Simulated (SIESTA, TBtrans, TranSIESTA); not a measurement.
# Transport through 11 atomic layers of CdS(001), S-terminated, between Ag(100) leads (relaxed at zero bias, lead layers held), part 2 of 4

Aim: how much does the transmission of 11 atomic layers of CdS(001), S-terminated, between Ag(100) leads (relaxed at zero bias, lead layers held) hang on the level of theory, and what does each level cost? The current runs along the third cell vector; the first and last atoms are layers of the leads.

SIESTA 5.4.2, TranSIESTA 5.4.2 and TBtrans 5.4.2; PBE, numerical atomic orbitals (DZP), PseudoDojo norm-conserving files converted to PSML; other levels are named step by step (the session's first sound run).

So far. Step 2 (Relaxation with the leads held): The path lists 7 of the run's 8 geometries; the energy of the last one is missing from the table. From the first geometry to the last the energy changes by -0.256 eV. Step 3 (Bulk run of the lead): SIESTA lists orbital radii in bohr. The longest on the lead's atoms, 6.90 bohr, is 3.65 Å, so two such orbitals overlap up to 7.30 Å; the nearest atoms of layers two apart are 10.58 Å apart.

## Step 4: Self-consistent junction, 0 V

This step: PBE, numerical atomic orbitals (DZP), PseudoDojo norm-conserving files converted to PSML; open system by non-equilibrium Green functions (TranSIESTA 5.4.2).

System of this step: 11 atomic layers of CdS(001), S-terminated, between Ag(100) leads as built, then relaxed. The cell holds 37 atoms: 26 Ag, 6 S and 5 Cd. Cell: a = 4.150 Å, b = 4.150 Å, c = 42.976 Å, α = 90.0°, β = 90.0°, γ = 90.0°. Regions: left electrode layer, 8 atoms (8 Ag); scattering region, 21 atoms (10 Ag, 6 S and 5 Cd); right electrode layer, 8 atoms (8 Ag). The structure's axis is c.

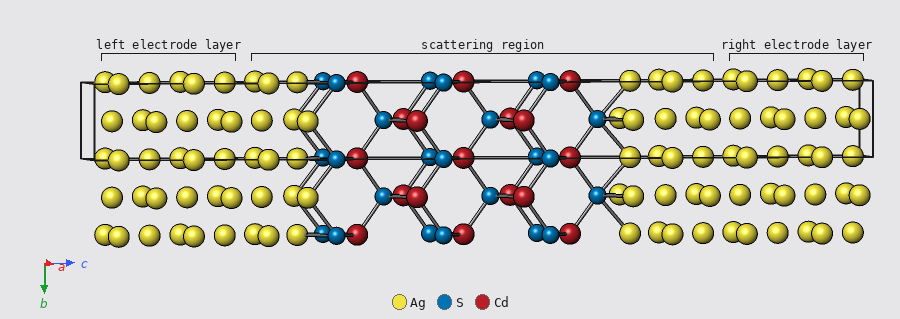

The cell of this step (silver yellow, sulfur blue, cadmium red). 1×2×1 cells are drawn. Some periodic images of atoms are drawn too.

Now the junction itself. A periodic cycle gives a start, then the density is found from Green functions with open boundaries, summed on a complex contour that starts below the deepest valence shell.

The input, DEV.fdf:

```
SystemLabel DEV
NumberOfAtoms 37
NumberOfSpecies 3
%block ChemicalSpeciesLabel
  1 47 Ag
  2 16 S
  3 48 Cd
%endblock ChemicalSpeciesLabel
LatticeConstant 1.0 Ang
%block LatticeVectors
  4.150000 0.000000 0.000000
  0.000000 4.150000 0.000000
  0.000000 0.000000 42.976228
%endblock LatticeVectors
AtomicCoordinatesFormat Ang
%block AtomicCoordinatesAndAtomicSpecies
  0.000000 0.000000 1.037500 1
  2.075000 2.075000 1.037500 1
  2.075000 0.000000 3.112500 1
  0.000000 2.075000 3.112500 1
  0.000000 0.000000 5.187500 1
  2.075000 2.075000 5.187500 1
  2.075000 0.000000 7.262500 1
  0.000000 2.075000 7.262500 1
  -0.000000 -0.000000 9.308546 1
  2.075000 2.075000 9.306970 1
  2.075000 0.000000 11.267102 1
  -0.000000 2.075000 11.468814 1
  0.000000 -0.000000 13.062353 2
  2.075000 0.000000 14.577124 3
  2.075000 2.075000 16.032062 2
  0.000000 2.075000 17.502132 3
  0.000000 0.000000 18.971007 2
  2.075000 0.000000 20.450080 3
  2.075000 2.075000 21.928710 2
  0.000000 2.075000 23.398543 3
  -0.000000 -0.000000 24.870091 2
  2.075000 -0.000000 26.326026 3
  2.075000 2.075000 27.841799 2
  2.075000 -0.000000 29.639188 1
  0.000000 2.075000 29.438311 1
  -0.000000 -0.000000 31.605052 1
  2.075000 2.075000 31.604108 1
  2.075000 0.000000 33.671022 1
  -0.000000 2.075000 33.672633 1
  0.000000 0.000000 35.713728 1
  2.075000 2.075000 35.713728 1
  2.075000 0.000000 37.788728 1
  0.000000 2.075000 37.788728 1
  0.000000 0.000000 39.863728 1
  2.075000 2.075000 39.863728 1
  2.075000 0.000000 41.938728 1
  0.000000 2.075000 41.938728 1
%endblock AtomicCoordinatesAndAtomicSpecies
XC.Functional GGA
XC.Authors PBE
PAO.BasisSize DZP
PAO.EnergyShift 0.01 Ry
PAO.SplitNorm 0.15
Mesh.Cutoff 300 Ry
ElectronicTemperature 300 K
Spin non-polarized
MaxSCFIterations 200
SCF.MustConverge true
SCF.DM.Tolerance 0.002
SCF.H.Tolerance 0.03 eV
TS.SCF.DM.Tolerance 0.0001
TS.SCF.H.Tolerance 2.205e-04 Ry
SCF.Mixer.Method Pulay
SCF.Mixer.Weight 0.05
SCF.Mixer.History 10
WriteMullikenPop 1
%block kgrid.MonkhorstPack
  6 0 0 0.0
  0 6 0 0.0
  0 0 2 0.0
%endblock kgrid.MonkhorstPack
%block TS.Elecs
  Left
  Right
%endblock TS.Elecs
%block TS.Elec.Left
  HS ELEC.TSHS
  DM-init bulk
  chemical-potential Left
  semi-inf-direction -A3
  electrode-position 1
  bulk true
  Eta 0.0001 eV
  Out-of-core true
  tbt.Out-of-core false
%endblock TS.Elec.Left
%block TS.Elec.Right
  HS ELEC.TSHS
  DM-init bulk
  chemical-potential Right
  semi-inf-direction +A3
  electrode-position end -1
  bulk true
  Eta 0.0001 eV
  Out-of-core true
  tbt.Out-of-core false
%endblock TS.Elec.Right
%block TS.ChemPots
  Left
  Right
%endblock TS.ChemPots
%block TS.ChemPot.Left
  mu V/2
  contour.eq
    begin
      C-Left
      T-Left
    end
%endblock TS.ChemPot.Left
%block TS.Contour.C-Left
  part circle
  from -130.0 eV + V/2 to -10 kT + V/2
  points 40
  method g-legendre
%endblock TS.Contour.C-Left
%block TS.Contour.T-Left
  part tail
  from prev to inf
  points 10
  method g-fermi
%endblock TS.Contour.T-Left
%block TS.ChemPot.Right
  mu -V/2
  contour.eq
    begin
      C-Right
      T-Right
    end
%endblock TS.ChemPot.Right
%block TS.Contour.C-Right
  part circle
  from -130.0 eV - V/2 to -10 kT - V/2
  points 40
  method g-legendre
%endblock TS.Contour.C-Right
%block TS.Contour.T-Right
  part tail
  from prev to inf
  points 10
  method g-fermi
%endblock TS.Contour.T-Right
TS.Elecs.Neglect.Principal true
TS.Contours.Eq.Pole 2.5 eV
%block TS.Contours.nEq
  neq
%endblock TS.Contours.nEq
%block TS.Contour.nEq.neq
  part line
  from -|V|/2 - 5 kT to |V|/2 + 5 kT
  delta 0.02 eV
  method mid-rule
%endblock TS.Contour.nEq.neq
Diag.ParallelOverK true
SaveElectrostaticPotential true
DM.UseSaveDM true
SolutionMethod transiesta
TS.Voltage 0 eV
TS.SCF.dQ.Converge false
TS.Contours.nEq.Eta 0.005 eV
```

Launch:

```console
> OMP_NUM_THREADS=1 mpirun -n 4 siesta DEV.fdf > dzp.scf0.out
```

The program printed:

```text
[set-up: chosen lines alone; mixer, timer, moment and ruler lines and repeats of a warning are left out throughout]
                           *  WELCOME TO SIESTA  *
reinit: Reading from file DEV.fdf
reinit: System Label: DEV
Semicore shell(s) with  8 electrons included in the valence for Ag
Semicore shell(s) with  8 electrons included in the valence for Cd
# WARNING: This information might be incomplete!
siesta: System type = bulk
initatomlists: Number of atoms, orbitals, and projectors:     37   667   666
redata: Spin configuration                          = none
redata: Mesh Cutoff                                 =   300.0000 Ry
redata: Max. number of SCF Iter                     =      200
Total number of electrons:   630.000000
siesta: k-grid: Number of k-points = 46
Electrode: Left has very few k-points in the semi-infinite direction, at least 20 is recommended.
ts: Voltage                                         =    0.0000 Volts
ts: Electronic temperature                          =  300.000000 K
ts: Solution method                                 =    BTD
ts:           >> Electrodes <<
ts: >> Left
ts:   Semi-infinite direction for electrode         = negative wrt. E3
ts:   Chemical shift                                =    0.000000 eV
ts:   Electronic temperature                        =  300.000000 K
ts:   Bulk H, S in electrode region                 =    T
ts: >> Right
ts:   Semi-infinite direction for electrode         = positive wrt. E3
ts:   Chemical shift                                =    0.000000 eV
ts:   Electronic temperature                        =  300.000000 K
ts:   Bulk H, S in electrode region                 =    T
ts:            >> Residual contour <<
ts:    Number of poles                              =   16
ts:          >> Equilibrium contour <<
 Left principal cell is perfect!
 Right principal cell is perfect!
Attempting to read DM, EDM from TSDE file... Failed...
Attempting to read DM from file... Failed...
transiesta: Initialization run using siesta
InitMesh: MESH = 48 x 48 x 450 = 1036800
InitMesh: Mesh cutoff (required, used) =   300.000   303.019 Ry
[...]
iscf     Eharris(eV)        E_KS(eV)     FreeEng(eV)     dDmax    Ef(eV) dHmax(eV)
   scf:    1  -134443.701526  -135021.452285  -135021.473282  1.553589 -0.538755145.257322
   scf:    2  -127906.224634  -133073.388784  -133073.429611  0.707867  1.930363614.639091
   scf:    3  -135312.354006  -135206.282279  -135206.305384  0.538771 -0.681998 25.072132
   scf:    4  -135242.775499  -135230.760030  -135230.779775  0.219037 -0.996648 46.945507
   scf:    5  -135246.662641  -135242.261976  -135242.280721  0.046174 -1.084331 34.137536
   scf:    6  -135231.095358  -135252.937349  -135252.961010  0.406355 -1.859057 86.085709
   scf:    7  -135312.169169  -135292.484529  -135292.511379  0.117949 -2.216787 26.696581
   scf:    8  -135301.132429  -135298.498891  -135298.521317  0.133569 -2.634163  6.808115
   scf:    9  -135296.132600  -135298.121521  -135298.141298  0.029074 -2.813966 10.986869
   scf:   10  -135299.004698  -135298.660587  -135298.682241  0.012862 -2.773867  5.345641
   scf:   11  -135298.640266  -135298.777668  -135298.798952  0.018754 -2.741494  1.306023
   scf:   12  -135298.848598  -135298.817406  -135298.839000  0.011538 -2.732868  1.143635
   scf:   13  -135298.832193  -135298.834273  -135298.856377  0.016167 -2.736322  0.605276
   scf:   14  -135298.838573  -135298.836791  -135298.858862  0.001535 -2.742602  0.324615
   scf:   15  -135298.840758  -135298.839204  -135298.861341  0.002905 -2.756255  0.096029
   scf:   16  -135298.840772  -135298.840150  -135298.862412  0.004258 -2.764185  0.067679
   scf:   17  -135298.840706  -135298.840460  -135298.862831  0.003889 -2.771518  0.049100
   scf:   18  -135298.840499  -135298.840482  -135298.862865  0.000394 -2.772101  0.025071
SCF Convergence by DM+H criterion
max |DM_out - DM_in|         :     0.0003938141
max |H_out - H_in|      (eV) :     0.0250706225
SCF cycle converged after 18 iterations
[...]
*  WELCOME TO TRANSIESTA  *
[...]
transiesta: Initializing bulk DM in electrodes.
[...]
transiesta: Charge distribution, target =    630.00000
Total charge                  [Q]  :    630.00320
Device                        [D]  :    325.30115
Left                          [E1] :   151.30580
Left                 / device [C1] :     0.66371
Right                         [E2] :   151.30580
Right                / device [C2] :     0.73254
Other                         [O]  :      0.69420
Excess charge                [dQ]  :  3.19668E-03
ts-q:         D        E1        C1        E2        C2         dQ
ts-q:   325.734   151.306     1.102   151.306     1.138  0.128E+01
[...]
iscf     Eharris(eV)        E_KS(eV)     FreeEng(eV)     dDmax    Ef(eV) dHmax(eV)
ts-scf:    1  -157515.470512  -157509.522763  -157509.522763  0.254423 -2.772101 20.005426
ts-q:   326.022   151.306     0.515   151.306    -0.621 -0.779E+00
ts-scf:    2  -157339.194243  -157440.831329  -157440.831329  0.302015 -2.772101 39.871714
ts-q:   327.671   151.306    -6.312   151.306     1.038 -0.430E+01
[... further lines left out ...]
ts-q:   325.386   151.306     0.885   151.306     0.931  0.508E+00
ts-scf:    9  -157510.239595  -157506.662336  -157506.662336  0.022899 -2.772101  7.100658
ts-q:   325.249   151.306     0.732   151.306     0.758  0.447E-01
ts-scf:   10  -157494.772664  -157501.262363  -157501.262363  0.058540 -2.772101  0.290818
ts-q:   325.347   151.306     0.881   151.306     0.918  0.452E+00
ts-scf:   11  -157511.755136  -157506.524590  -157506.524590  0.048999 -2.772101  6.540219
ts-q:   325.250   151.306     0.769   151.306     0.790  0.114E+00
ts-scf:   12  -157497.831690  -157502.551111  -157502.551111  0.044911 -2.772101  1.368624
ts-q:   325.227   151.306     0.726   151.306     0.734 -0.758E-02
ts-scf:   13  -157498.636491  -157500.637938  -157500.637938  0.012717 -2.772101  0.601262
ts-q:   325.232   151.306     0.742   151.306     0.759  0.393E-01
ts-scf:   14  -157502.326187  -157501.481442  -157501.481442  0.005093 -2.772101  0.293271
ts-q:   325.238   151.306     0.747   151.306     0.768  0.592E-01
ts-scf:   15  -157501.996477  -157501.736018  -157501.736018  0.002224 -2.772101  0.560624
ts-q:   325.235   151.306     0.742   151.306     0.763  0.448E-01
ts-scf:   16  -157501.303161  -157501.522543  -157501.522543  0.001245 -2.772101  0.344340
ts-q:   325.231   151.306     0.736   151.306     0.753  0.262E-01
ts-scf:   17  -157500.894221  -157501.211851  -157501.211851  0.001716 -2.772101  0.069993
ts-q:   325.230   151.306     0.734   151.306     0.751  0.216E-01
ts-scf:   18  -157501.079264  -157501.146194  -157501.146194  0.000381 -2.772101  0.003419
ts-q:   325.230   151.306     0.735   151.306     0.752  0.223E-01
ts-scf:   19  -157501.186766  -157501.166394  -157501.166394  0.000147 -2.772101  0.010609
ts-q:   325.230   151.306     0.734   151.306     0.751  0.216E-01
ts-scf:   20  -157501.142999  -157501.154796  -157501.154796  0.000073 -2.772101  0.001585
SCF Convergence by DM+H criterion
max |DM_out - DM_in|         :     0.0000731674
max |H_out - H_in|      (eV) :     0.0015845851
     Q(TS) - Q(dev)          :     0.0215501531
SCF cycle converged after 20 iterations
[...]
siesta: E_KS(eV) =          -135297.8137
[...]
Max    1.853085    constrained
[...]
Max    1.594839    constrained
[...]
transiesta: Charge distribution, target =    630.00000
Total charge                  [Q]  :    630.02155
Device                        [D]  :    325.22991
Left                          [E1] :   151.30580
Left                 / device [C1] :     0.73439
Right                         [E2] :   151.30580
Right                / device [C2] :     0.75145
Other                         [O]  :      0.69420
Excess charge                [dQ]  :  2.15502E-02
[...]
siesta: Final energy (eV):
siesta:  Band Struct. =  -19964.610431
siesta:       Kinetic =   46504.652562
siesta:       Hartree =  215201.956436
siesta:         Edftu =       0.000000
siesta:       Eso     =       0.000000
siesta:    Ext. field =       0.000000
siesta:         Exch. =  -19077.897559
siesta:         Corr. =   -1119.603906
siesta:     Bulk bias =       0.000000
siesta:   Exch.-corr. =  -20197.501465
siesta:  Ion-electron = -479793.514146
siesta:       Ion-ion =  102986.592899
siesta:       Ekinion =       0.000000
siesta: D3 dispersion =       0.000000
siesta:         Total = -135297.813714
ts:         E-dN  =       0.000000
ts:     Band Stru =  -10132.809789
ts:       Kinetic =   23454.299077
ts:      Ion-elec = -478946.501743
ts:         Total = -157501.154796
siesta:         Fermi =      -2.772101
[...]
WARNING: BASIS_ENTHALPY and BASIS_HARRIS_ENTHALPY files are deprecated. They will be removed in future releases.
[...]
Job completed
Job completed
```

Wall time 10 min (4 MPI ranks of Arm Neoverse V1, shared host); peak memory 1.4 GiB.

This step gave:

* orbitals: 667
* excess charge of the open region: 0.0216 e

The open region is not held to a fixed charge; it ends 0.022 electron over neutrality, which is small.

## Step 5: T(E) at 0 V

This step: PBE, numerical atomic orbitals (DZP), PseudoDojo norm-conserving files converted to PSML; open system by non-equilibrium Green functions (TBtrans 5.4.2).

T(E) comes from the Green function of the saved Hamiltonian with both leads attached, energy by energy.

The input, TBT.fdf:

```
TS.Voltage 0 eV
%block TBT.k
  12 0 0 0.0
  0 12 0 0.0
  0 0 1 0.0
%endblock TBT.k
%block TBT.Contour.line
  from -0.62 eV to 0.62 eV
  delta 0.04 eV
  method mid-rule
%endblock TBT.Contour.line
TBT.T.Bulk true
TBT.DOS.Gf true
TBT.T.Eig 0
TBT.Elecs.Eta 0.0001 eV
%include DEV.fdf
```

Launch:

```console
> OMP_NUM_THREADS=1 mpirun -n 4 tbtrans TBT.fdf > dzp.tbt0.out
```

The program printed:

```text
[set-up: chosen lines alone; mixer, timer, moment and ruler lines and repeats of a warning are left out throughout]
                           *  WELCOME TO TBtrans  *
reinit: Reading from file TBT.fdf
reinit: System Label: DEV
tbt: Number of transport k-points = 74
tbt: Electronic temperature (reference)             =  300.0000 K
tbt: No applied bias
tbt:           >> Electrodes <<
tbt: >> Left
tbt:   Chemical shift                               =    0.000000 eV
tbt:   Electronic temperature                       =  300.000000 K
tbt:   Electrode self-energy imaginary Eta          =  0.1000E-03 eV
tbt: >> Right
tbt:   Chemical shift                               =    0.000000 eV
tbt:   Electronic temperature                       =  300.000000 K
tbt:   Electrode self-energy imaginary Eta          =  0.1000E-03 eV
ts:              >> TBtrans contour <<
 Left principal cell is perfect!
 Right principal cell is perfect!
Region (21): [A]-device
  [ 9 -- 29 ]
  [ 1 -- 8 ]
  [ 9 -- 14 ]
  [ 30 -- 37 ]
  [ 23 -- 29 ]
Region (5): [TRI] device region
tbt: [memory] sum of electrode and sparse: 11.708 MB
tbt: Estimated file size of DEV.TBT.nc: 5.872 MB
[...]
Currents (ensure entire Fermi function window):
Left -> Right, V [V] / I [A]:  0.00000     V /  0.00000     A
Left -> Right, V [V] / P [W]:  0.00000     V /  0.00000     W
```

Elapsed: 4 min, on 4 MPI ranks; peak memory 0.23 GiB.

This step gave:

| Property | Result |
| --- | --- |
| transmission at the Fermi level | 0.001922 |
| open channels of the lead | 1.840 |
| conductance | 0.001958 G₀ |
| conductance per area | 8.81e11 S/m² |
| thermopower | -22.53 μV/K |

One spin. Table of transmission by energy, zero at the Fermi level:

| energy (eV) | transmission |
| --- | --- |
| -0.600 | 9.6e-4 |
| -0.520 | 9.4e-4 |
| -0.400 | 9.6e-4 |
| -0.320 | 0.00102 |
| -0.240 | 0.00113 |
| -0.120 | 0.00141 |
| -0.040 | 0.00171 |
| 0.000 | 0.00192 |
| 0.040 | 0.00218 |
| 0.120 | 0.00289 |
| 0.240 | 0.00479 |
| 0.320 | 0.00698 |
| 0.400 | 0.0102 |
| 0.520 | 0.0180 |
| 0.600 | 0.0265 |

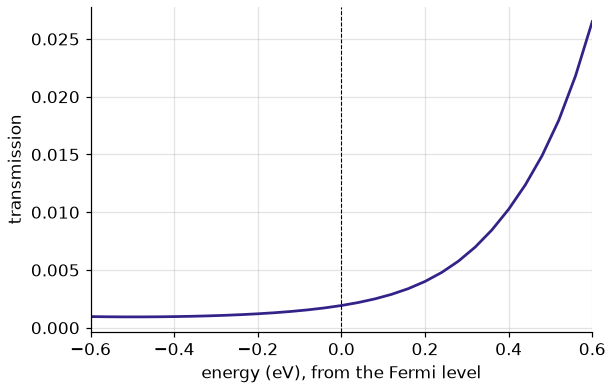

Transmission, plotted against energy.

At the mean Fermi level; k in fractions of b1, b2. Transmission by k, the first 40 of 74 rows:

| k1 | k2 | weight | t |
| --- | --- | --- | --- |
| -0.4167 | 0 | 0.01389 | 4.40e-4 |
| -0.3333 | 0 | 0.01389 | 4.66e-4 |
| -0.25 | 0 | 0.01389 | 4.82e-4 |
| -0.1667 | 0 | 0.01389 | 1.09e-5 |
| -0.08333 | 0 | 0.01389 | 0.02297 |
| 0 | 0 | 0.006944 | 0.1639 |
| 0.5 | 0 | 0.006944 | 4.92e-4 |
| -0.4167 | 0.08333 | 0.01389 | 1.40e-4 |
| -0.3333 | 0.08333 | 0.01389 | 1.39e-4 |
| -0.25 | 0.08333 | 0.01389 | 1.41e-4 |
| -0.1667 | 0.08333 | 0.01389 | 4.26e-5 |
| -0.08333 | 0.08333 | 0.01389 | 0.002525 |
| 0 | 0.08333 | 0.01389 | 0.02285 |
| 0.08333 | 0.08333 | 0.01389 | 0.002525 |
| 0.1667 | 0.08333 | 0.01389 | 4.26e-5 |
| 0.25 | 0.08333 | 0.01389 | 1.41e-4 |
| 0.3333 | 0.08333 | 0.01389 | 1.39e-4 |
| 0.4167 | 0.08333 | 0.01389 | 1.40e-4 |
| 0.5 | 0.08333 | 0.01389 | 1.46e-4 |
| -0.4167 | 0.1667 | 0.01389 | 2.09e-6 |
| -0.3333 | 0.1667 | 0.01389 | 3.19e-6 |
| -0.25 | 0.1667 | 0.01389 | 3.32e-6 |
| -0.1667 | 0.1667 | 0.01389 | 6.72e-6 |
| -0.08333 | 0.1667 | 0.01389 | 4.27e-5 |
| 0 | 0.1667 | 0.01389 | 1.07e-5 |
| 0.08333 | 0.1667 | 0.01389 | 4.27e-5 |
| 0.1667 | 0.1667 | 0.01389 | 6.72e-6 |
| 0.25 | 0.1667 | 0.01389 | 3.32e-6 |
| 0.3333 | 0.1667 | 0.01389 | 3.19e-6 |
| 0.4167 | 0.1667 | 0.01389 | 2.09e-6 |
| 0.5 | 0.1667 | 0.01389 | 1.25e-6 |
| -0.4167 | 0.25 | 0.01389 | 3.45e-7 |
| -0.3333 | 0.25 | 0.01389 | 3.81e-7 |
| -0.25 | 0.25 | 0.01389 | 2.46e-7 |
| -0.1667 | 0.25 | 0.01389 | 3.46e-6 |
| -0.08333 | 0.25 | 0.01389 | 1.56e-4 |
| 0 | 0.25 | 0.01389 | 5.31e-4 |
| 0.08333 | 0.25 | 0.01389 | 1.56e-4 |
| 0.1667 | 0.25 | 0.01389 | 3.46e-6 |
| 0.25 | 0.25 | 0.01389 | 2.46e-7 |

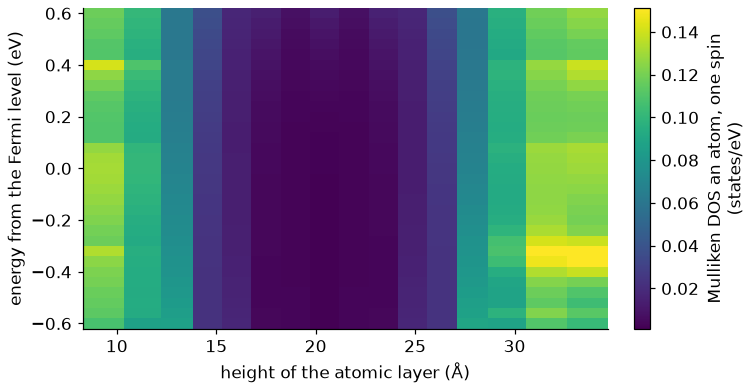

Mulliken DOS an atom, one spin over height of the atomic layer and energy from the Fermi level.

One spin. Table of open channels of the lead by energy, zero at the Fermi level:

| energy (eV) | open channels of the lead |
| --- | --- |
| -0.600 | 1.67 |
| -0.520 | 1.70 |
| -0.440 | 1.76 |
| -0.400 | 1.76 |
| -0.320 | 1.81 |
| -0.240 | 1.78 |
| -0.160 | 1.84 |
| -0.120 | 1.84 |
| -0.040 | 1.84 |
| 0.000 | 1.84 |
| 0.040 | 1.84 |
| 0.120 | 1.78 |
| 0.160 | 1.78 |
| 0.240 | 1.87 |
| 0.320 | 1.92 |
| 0.400 | 1.98 |
| 0.440 | 1.87 |
| 0.520 | 1.92 |
| 0.600 | 1.92 |

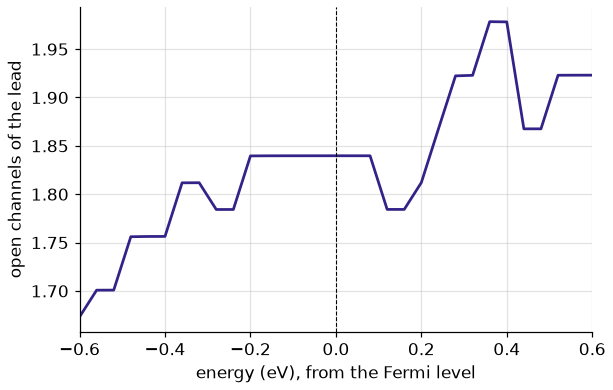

Open channels of the lead against energy.

One spin; device region. Table of density of states, device by energy, zero at the Fermi level; read off at these points:

| energy (eV) | density of states, device (states/eV) |
| --- | --- |
| -0.600 | 1.26 |
| -0.560 | 1.34 |
| -0.520 | 1.29 |
| -0.400 | 1.41 |
| -0.320 | 1.56 |
| -0.240 | 1.37 |
| -0.120 | 1.36 |
| -0.040 | 1.38 |
| 0.000 | 1.39 |
| 0.040 | 1.40 |
| 0.120 | 1.30 |
| 0.240 | 1.31 |
| 0.320 | 1.36 |
| 0.400 | 1.48 |
| 0.520 | 1.35 |
| 0.600 | 1.41 |

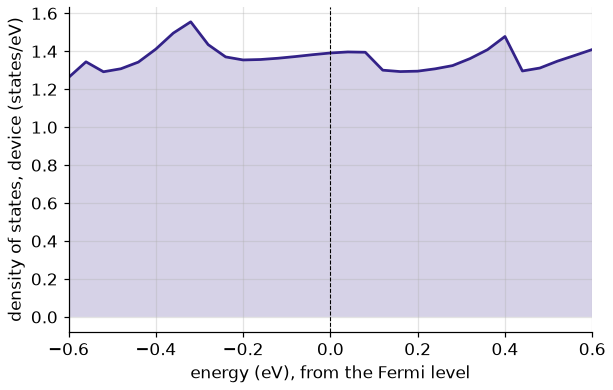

Density of states, device against energy.

The conductance is 0.00196 G0. The thermopower is negative, since T(E) rises through the Fermi level. A single transverse k-point gives 59 % of T at the Fermi level, so the value hangs on the mesh. By hand: With G0 = 2e²/h = 77.48 µS, G = 0.00196 × 77.48 µS = 0.152 µS, a resistance of 6.59 MΩ a cell. Mott's formula S = −(π²k²T/3e) d ln T/dE has the factor 7.33 µV/K × eV at 300 K; T(−0.05 eV) = 0.001673 and T(+0.05 eV) = 0.002256 give a slope of 2.99 per eV and S ≈ -21.9 µV/K, against -22.5 from the full integral. Per area that is a resistance of 1.14 Ω µm². The largest transmission lies at normal incidence, 0.16.

(Part 2 of 4 ends here.)

[Logs are printed without paths, hosts, clocks, repeated set-up lines and the standing remarks that a program may print on its own settings, such as how far it seeks lower states.]

[Hosts, paths, dates, database ids (printed as entryN), source tags and the programs' standing remarks are cut or masked in the printed files.]

[The hand estimate by Mott's formula is printed only where it lies within 25 % of the full integral.]
